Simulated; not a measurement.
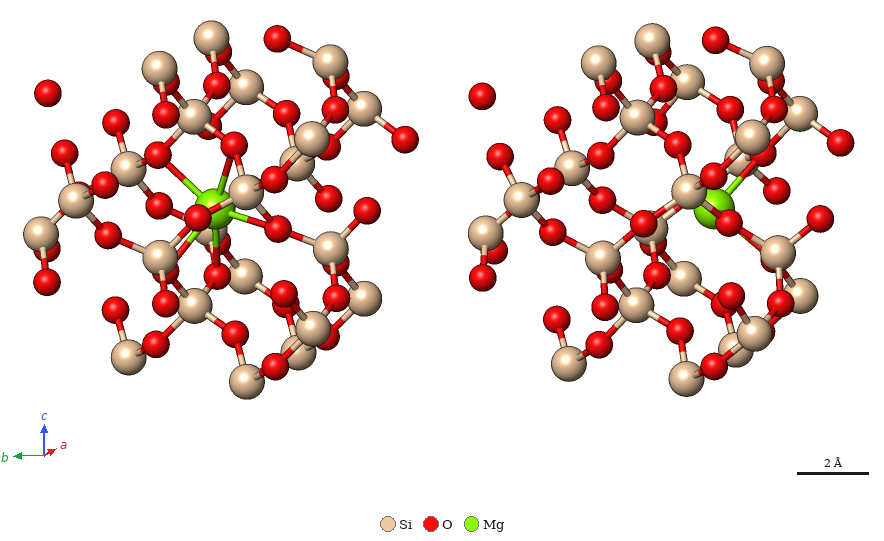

Two geometries of a defect cell of composition Si₂₄O₄₈Mg (cell charge +1), drawn at one scale. One is the start of a relaxation, the other its converged end. Style: ball-and-stick. Shown: the atoms within 5.8 Å of the atom that moves most (axes of the cell of the calculation (origin shifted)), from a free direction.

All numbers below come from DFT, PBEsol, PAW, plane waves. (plane-wave cutoff 420 eV; k-point mesh 1 × 1 × 1; mesh shifted by (0.25, 0.25, 0.25); collinear spin; atoms relaxed in a fixed cell; force threshold 0.03 eV/Å; at most 80 steps)

**Which of the two is the end point?**

The right one is the relaxed one. The energy falls by 3.327 eV per cell of the calculation in 14 geometry steps. Largest force component: 5.1 eV/Å at the start, 0.018 eV/Å at the end. The Mg atom moves most: 1.66 Å along −b. Largest moves by element: Mg 1.66 Å, O 0.44 Å, Si 0.31 Å. The cell stays as it was. Among the contacts that change: Mg–O 3.783 → 2.230 Å, Mg–O 2.223 → 3.574 Å, Mg–O 2.359 → 3.576 Å, Mg–O 2.342 → 2.837 Å. New bonds form, among them: Mg–O (3.78 → 2.23 Å). Bonds break, among them: Mg–O (2.22 → 3.57 Å), Mg–O (2.36 → 3.58 Å). Bond angles that change, for instance: O–Mg–O 103.6° → 177.5°, Si–O–Mg 138.0° → 97.7°, Si–O–Mg 136.3° → 97.8°.

Limits of the set-up: the cell is charged, on a uniform background, and energies carry no finite-size correction.

The run behind this (73 atoms in its input, 3 SCF iterations) took 23 s on one NVIDIA GB300 GPU, with 8 threads of Arm Neoverse V2. Command: `dft run in.yaml --threads 8 --pin off --max-ram 118750MiB --runs-dir r --events-out ev --progress --plain --backend cuda --devices 0,`. The host was shared, so the time is rough. The program was a development build.
